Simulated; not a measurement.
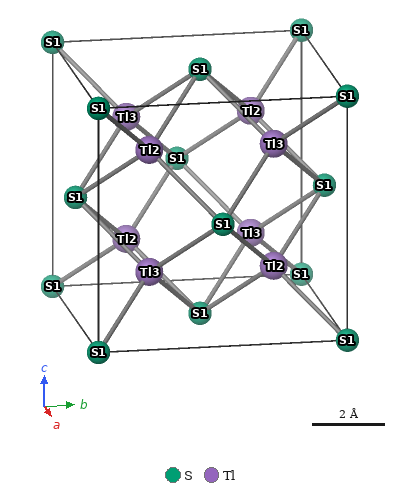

The structure as given in the input (ball-and-stick view of the cell 4 times as large as that of the calculation, set on its symmetry axes, seen slightly off an axis; atoms are numbered from 1 in the order of the input). Near neighbours in the crystal (not all of them lie inside the picture): S has 8 Tl at 3.07 Å; Tl has 4 S at 3.07 Å.

**Tl2S: single-point calculation**

Tl2S (Fm-3m, 3 atoms in the cell), computed with DFT LDA, scalar-relativistic, plane waves, PAW, no spin polarisation.

It belongs to a series of runs on one base structure; here: volume × 1.020 of the coarse rest volume. Figures and captions count atoms from 1; the log counts them from 0 in places.

**Log**
```
Engine: dft, x86_64-unknown-linux-gnu
Pseudopotentials: kind: paw
Pseudopotential: S, paw, valence charge 6, recommended cutoff 420 eV (normal), S.paw
Pseudopotential: Tl, paw, valence charge 13, recommended cutoff 420 eV (normal), Tl.paw
Functional definition: SPW92
  exchange = slater_x
  correlation = pw_c
Crystal: 3 atoms, lattice volume = 89.228 Å³
Basis set: ecut = 420 eV, 1807 PW (Γ)
Bands: 20, of which v1, the nominal top of the filled ones, is band 16 counted from 1 (15 counted from 0)
Symmetry: 48 space group operations
Space group: Fm-3m (ITA 225), of the structure as read, at distance tolerance 4.5e-5 Å
k-points: 47 of 1000
Non-local potential: S, projectors of the file, l = 0: 2, l = 1: 2, l = 2: 2
Non-local potential: Tl, projectors of the file, l = 0: 2, l = 1: 2, l = 2: 2, l = 3: 1
PAW form: soft (Blöchl's): semilocal exchange-correlation on the pseudo side does not see the compensation charge
PAW frozen core: S, regenerated for the run's functional, and the local potential with it (the file was generated under x = pbe(κ = 0.804, μ = 0.2195149727645171), c = pbe(β = 0.06672455060314922))
PAW frozen core: Tl, regenerated for the run's functional, and the local potential with it (the file was generated under x = pbe(κ = 0.804, μ = 0.2195149727645171), c = pbe(β = 0.06672455060314922))
PAW one-centre angular grid: S, 110 points (default); XC on 64 Gauss nodes
PAW one-centre angular grid: Tl, 590 points (default); XC on 64 Gauss nodes
Initial density: superposition of atomic densities (neutral atoms: chi_scale 0, normalization atom), corrected by the library's trained network
Initial wavefunctions: pseudopotential atomic-orbital guess
Functional: x = slater, c = lda
SCF iter   1: F=—  HF=-23163.167004 eV  |F-HF|=—  |Δ(HF+E_count)|=         —  Δρ=7.26e-3  dr2=9.01e-2  ethr=1.77e-3  ⟨swp⟩=6.0  Hψ=4393  notcnv=0
preconditioner: auto → none  [insulator: Δε(μ)=0.022 eV  Ē_g=11.542 eV  σ=0.020 eV  W_gap=0.56  n_scr=14 (ndim 8)  ℏωp=22.2 eV  f_vac=0.063  D(μ)=1.01/eV (n_scr^D=0)  ε∞_Penn≈4.7]
SCF iter   2: F=—  HF=-23163.155780 eV  |F-HF|=—  |Δ(HF+E_count)|=   1.12e-2  Δρ=5.30e-3  dr2=5.27e-2  ethr=2.82e-4  ⟨swp⟩=2.5  Hψ=2286  notcnv=0
SCF iter   3: F=—  HF=-23163.142807 eV  |F-HF|=—  |Δ(HF+E_count)|=   1.30e-2  Δρ=1.11e-3  dr2=7.33e-4  ethr=1.65e-4  ⟨swp⟩=2.0  Hψ=1299  notcnv=0
SCF iter   4: F=—  HF=-23163.142625 eV  |F-HF|=—  |Δ(HF+E_count)|=   1.82e-4  Δρ=3.97e-4  dr2=8.33e-5  ethr=2.29e-6  ⟨swp⟩=2.1  Hψ=1625  notcnv=0
SCF iter   5: F=—  HF=-23163.142610 eV  |F-HF|=—  |Δ(HF+E_count)|=   1.56e-5  Δρ=3.10e-5  dr2=9.45e-7  ethr=2.60e-7  ⟨swp⟩=1.6  Hψ=974  notcnv=0
SCF iter   6: F=-23163.142610 eV  HF=-23163.142610 eV  |F-HF|=3.43e-8  |Δ(HF+E_count)|=   5.65e-8  Δρ=5.37e-6  dr2=4.22e-8  ethr=3.13e-10  ⟨swp⟩=5.7  Hψ=4291  notcnv=0
SCF 1 converged in 6 iterations: F = -23163.142610 eV  dr2 = 4.22e-8
  greatest PAW one-centre occupation: 0.964 electrons in one spin orbital (limit 2), on the Tl atom at site 2 (counted from 0), in its partial waves of l = 2
SCF converged after 6 iterations
Free energy (F): -23163.142610 eV
Harris-Foulkes:  -23163.142610 eV  (|F-HF|=3.43e-8)
Internal energy: -23163.142609 eV  (E = F + TS)
E sigma→0 (E₀):  -23163.142610 eV
Entropy (-TS):   -0.000000 eV (-0.000 meV/atom)
Fermi energy:    7.196028 eV
--- Per-component energies (eV) ---
  E_band       = -53.030697
  E_kinetic    = 770.315395
  E_local      = -2192.243372  (includes V_loc(G=0)·N_el)
  E_nonlocal   = 673.374238
  E_hartree    = 809.784041
  E_xc         = -554.100056
  E_vxc        = -373.538029  (∫ρ·V_xc dr)
  E_paw        = -20301.864609  (= ΣΔE_a)
  E_vpaw       = -550.507558  (= ΣTr[D̂ρ^β])
  E_aug_tail   = 0.000064  (compensation charges beyond the density's cutoff)
  E_ewald      = -2368.278387
  E_core_change = -0.129924  (= ΣΔE_core)
  E_smearing   = -0.000000  (= −TS)
  E_closure    = 0.000000  (closes the sum)
  Σ components = -23163.142610   (vs F -23163.142610, Δ=0.00e0)
--- Forces (eV/Å), atoms counted from 1 ---
  atom   1  S     -0.00000000    -0.00000000     0.00000000
  atom   2  Tl     0.00000000     0.00000000     0.00000000
  atom   3  Tl     0.00000000     0.00000000     0.00000000
  max |Σ_I F_I| component: 5.55e-17 eV/Å
--- Stress (GPa, compression-positive) ---
       -0.800103       0.000000       0.000000
       -0.000000      -0.800103       0.000000
        0.000000      -0.000000      -0.800103
  P = ⅓ Tr σ = -0.8001 GPa (-8.001 kbar)
--- Band table (eV; the first three rows and the last of 47) ---
  k-point 0: bands = ["-5.4900", "-4.2399", "-4.2399", "-4.1328", "-4.1328", "-4.1328", "-3.7746", "-3.7746", "-3.7746", "-3.6102", "-3.6102", "0.9995", "4.3976", "5.0737", "5.0737", "5.0737", "8.1489", "8.1489", "8.1489", "12.7608"]
  k-point 1: bands = ["-5.4741", "-4.2266", "-4.2266", "-4.1221", "-4.1221", "-4.0968", "-3.7823", "-3.7814", "-3.7814", "-3.6273", "-3.6273", "0.9325", "4.0595", "5.0124", "5.0124", "5.1394", "8.2807", "8.2807", "8.6587", "12.3434"]
  k-point 2: bands = ["-5.4348", "-4.1876", "-4.1876", "-4.0920", "-4.0920", "-3.9972", "-3.8015", "-3.8015", "-3.7959", "-3.6763", "-3.6763", "0.7574", "3.2605", "4.8711", "4.8711", "5.5635", "8.5934", "8.5934", "9.5484", "11.9774"]
  k-point 46: bands = ["-5.3318", "-4.1357", "-4.0963", "-4.0198", "-3.9194", "-3.9103", "-3.8511", "-3.8495", "-3.8063", "-3.7465", "-3.4515", "0.5861", "1.1469", "3.4624", "5.6452", "6.6627", "7.6436", "8.9800", "11.1549", "11.8628"]
```

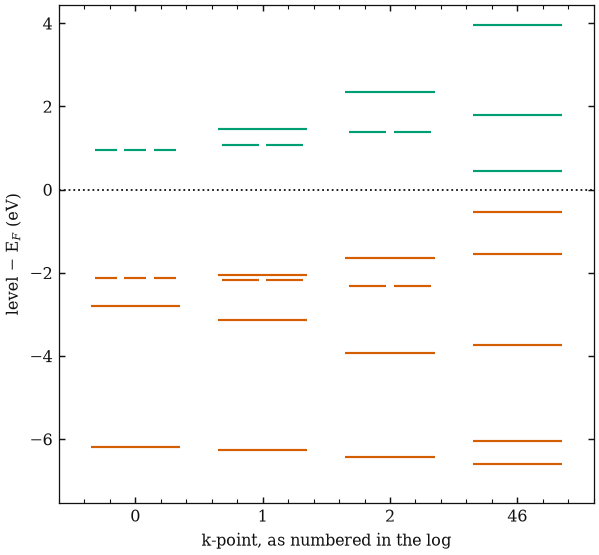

Kohn–Sham levels near the Fermi level (dotted) at the few k-points that the log prints; levels within 0.02 eV of each other stand side by side. Among these points the highest filled and lowest empty levels are 0.98 eV apart; the gap on the full mesh, 0.11 eV, has an edge at a point that isn't printed.

This output came from the following input.

**Input**
```yaml
crystal:
  lattice:
    - [0.0, 3.5467, 3.5467]
    - [3.5467, 0.0, 3.5467]
    - [3.5467, 3.5467, 0.0]
  atoms:
    - { symbol: S, position: [0.0, 0.0, 0.0] }
    - { symbol: Tl, position: [0.25, 0.25, 0.25] }
    - { symbol: Tl, position: [0.75, 0.75, 0.75] }
basis:
  ecutwfc: 420
kpoints:
  mp_grid: { grid: [10, 10, 10] }
hamiltonian:
  xc: lda
scf:
  occupations: { method: gaussian, width: 0.02 }
output:
  forces: true
  stress: true
  eigenvalues: true
```

Run as:
```bash
dft run input.yaml --threads 1 --pin off --max-ram 2560MiB --backend cpu --events-out ev --progress --plain --runs-dir out
```

**Summary**

| quantity | value |
| --- | --- |
| outcome | converged |
| space group (tolerance 0.01 Å) | Fm-3m (225) |
| electrons treated | 32 |
| free energy | −23163.1426 eV |
| Fermi energy | 7.196 eV |
| gap on the k-point mesh | 0.11 eV |
| pressure | −0.80 GPa |
| largest force (length of the vector) | under 0.001 eV/Å |
| hardware | 1 thread of Intel Xeon @ 2.50GHz (Skylake/Cascade Lake), 189 GiB of memory available, shared host |
| wall time | 11 s |
| peak memory | 0.38 GiB |

**Remarks**

Spin–orbit coupling is left out, which matters for Tl.
